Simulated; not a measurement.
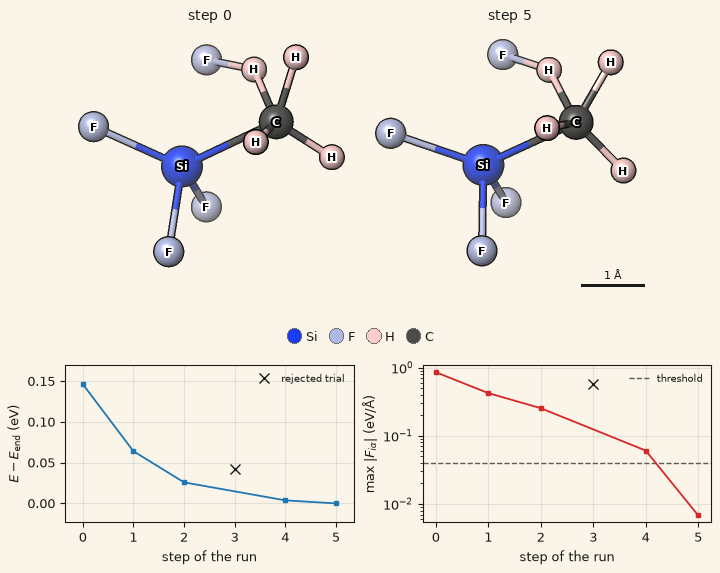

First and last geometry of a constrained relaxation of CH$_{4}$F$_{4}$Si, with the history of the run. A ball-and-stick model, seen from a free direction.

The reaction that was planned forms Si1–C7, F2–H6 and breaks Si1–F2, H6–C7 (atoms numbered from 1 in input order).

These are results of RKS PBE0-D4/def2-SVP, not measurements. Settings: held fixed: the distance between atoms 1 (Si) and 7 (C), the distance between atoms 2 (F) and 6 (H), the distance between atoms 1 (Si) and 2 (F), the distance between atoms 6 (H) and 7 (C), counting from 1; force threshold 0.04 eV/Å; at most 150 steps.

> What do the curves and the structures tell?

It converged. An H atom moves most after the best rigid fit: 0.30 Å. By element the largest moves are H 0.30 Å, F 0.21 Å, Si 0.04 Å, C 0.03 Å. Some distances before and after: F–Si 1.583 → 1.602 Å, F–Si 1.608 → 1.623 Å, C–H 1.105 → 1.113 Å, C–H 1.091 → 1.098 Å. Among the angles between lasting bonds that change: H–C–H 141.3° → 124.7°, H–C–H 111.4° → 123.1°, F–Si–C 97.2° → 89.8°. The energy falls by 0.146 eV in 4 accepted moves (5 points after the start). The largest force component left free by the constraints goes from 0.86 to 0.0068 eV/Å. The line search rejected the trial step at point 3 of the run, counted from 0. The run took 17 s on 8 threads of Intel Xeon @ 2.50GHz, on a shared host.
